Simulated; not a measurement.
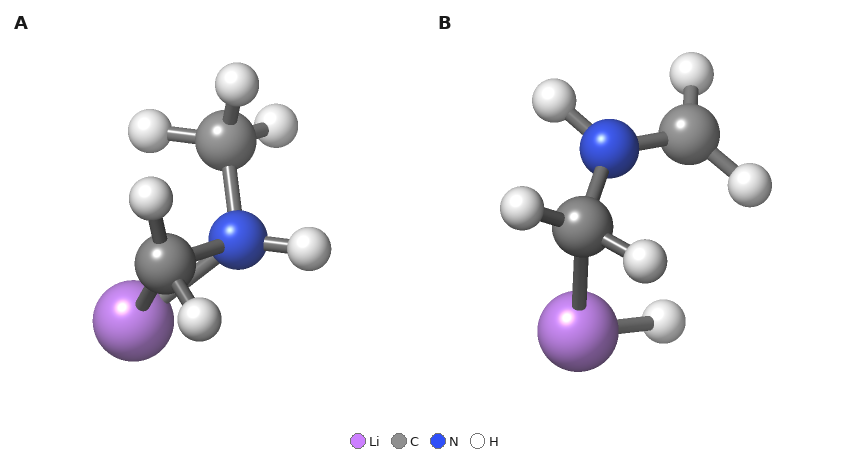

2 stationary structures of one formula. Geometries: PBE0-D4/def2-TZVP. Electronic energies: RHF-CCSD(T) (frozen core)/def2-TZVPP, without zero-point energy. No frequency run is at hand to confirm each as a minimum. Each is one conformer, not always the lowest.

**Which structure is the most stable?**

A is lowest; B lies 175.0 kJ/mol above it.

Give E(B) − E(A) in kJ/mol at these levels too: ωB97M-V/def2-TZVPP; r2SCAN-D4/def2-TZVPP; PBE0-D4/def2-TZVP; B3LYP-D4/def2-TZVPP; PBE-D4/def2-TZVPP; PBE0-D4/def2-TZVPP; RHF-CCSD(T) (frozen core)/def2-TZVPP.

```
                               level  E(B) − E(A) (kJ/mol)
                  ωB97M-V/def2-TZVPP                +176.1
                r2SCAN-D4/def2-TZVPP                +156.8
                   PBE0-D4/def2-TZVP                +170.3
                 B3LYP-D4/def2-TZVPP                +152.0
                   PBE-D4/def2-TZVPP                +143.0
                  PBE0-D4/def2-TZVPP                +169.5
RHF-CCSD(T) (frozen core)/def2-TZVPP                +175.0
```

Cost: 14 timed runs behind this (inputs of 10 atoms) took 2.3 to 76 s of wall time each (median 5.2 s), on 2 threads of Arm Neoverse V1. The hosts were shared with other jobs. The program was a development build.
